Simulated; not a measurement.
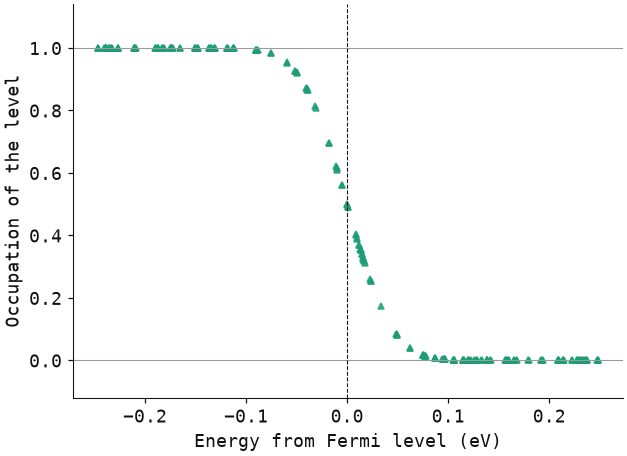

Occupations of the one-electron levels of the k mesh against their energy, from a run on DyAu2, space group I4/mmm (No. 139), 3 atoms in the cell, with the program.

**Which smearing scheme was used (Fermi-Dirac, Gaussian, Methfessel-Paxton or cold), and about what width?**

Gaussian smearing with a width of 0.05 eV. The occupations stay between 0 and 1 and die off fast, as an error function; the slope at the Fermi level is 1/(√π × width).

Cost: the run behind this (3 atoms in its input) needed 6.1 min of wall time on 4 threads of Arm Neoverse V1, with a peak memory of 5.7 GiB. The host was shared, and the program was a development build.
